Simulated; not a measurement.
Input

```
crystal:
  periodic: [false, false, false]
  atoms:
    - symbol: C
      position_ang: [0.425180, -1.371916, 0.761189]
    - symbol: Al
      position_ang: [1.256718, -0.270581, -0.644894]
    - symbol: F
      position_ang: [-0.289093, -0.428173, -1.626310]
    - symbol: Ge
      position_ang: [-1.177516, -1.654012, -0.030677]
    - symbol: H
      position_ang: [0.736814, -1.752189, 1.742795]
    - symbol: H
      position_ang: [1.508179, 1.318813, -0.380485]
    - symbol: H
      position_ang: [2.470391, -0.889533, -1.541113]
basis:
  gaussian:
    orbitals: def2-TZVPD
total_charge: -1
hamiltonian:
  xc: {name: PBE0}
output: {forces: true, orbitals: {seedname: orbitals}}
```

Command:

```sh
dft run input.yaml --threads 2 --pin off --max-ram 4350MiB --events-out events.jsonl --progress --plain --runs-dir runs
```

Geometry: r2SCAN-D4/def2-SVPD.

The calculation used isolated molecule in a Gaussian basis; Kohn-Sham density functional theory, functional PBE0.

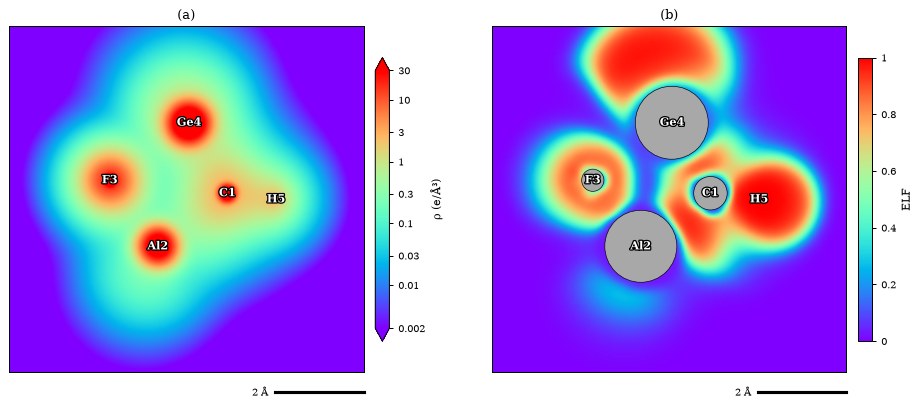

CH$_{3}$AlFGe (charge −1). (a) total electron density; (b) ELF on the plane of atoms Al2, C1 and H5. Grey discs cover the atomic cores in the ELF map.

Question: Describe what can be read from this map.

Answer:
- Atoms in the plane: C, Al, F, Ge and H.
- C–Ge (1.81 Å): ρ is about 1 e/Å³ halfway; the ELF peaks at about 0.85 in the valence shell of C, 0.6 Å from its nucleus, and is about 0.50 at the midpoint.
- Al–F (1.84 Å): ρ at the midpoint is about 0.56 e/Å³; the ELF peaks at about 0.85 in the valence shell of F, 0.5 Å from its nucleus, and is about 0.40 at the midpoint.
- C–Al (1.97 Å): ρ at the midpoint is about 0.64 e/Å³; the ELF peaks at about 0.95 between the atoms; a polar covalent bond.
- C–H (1.10 Å): the density is about 1.9 e/Å³ at the midpoint; the ELF climbs to about 1 towards the hydrogen, as it does in any bond to H; a covalent bond by its length.
- The ELF also peaks beside F3, away from the bonds: lone-pair regions.

The run behind this (7 atoms in its input) took 7.8 s on 2 threads of AMD EPYC 7R43 (Zen 3). The host was shared, so the time is rough. The program was a development build.
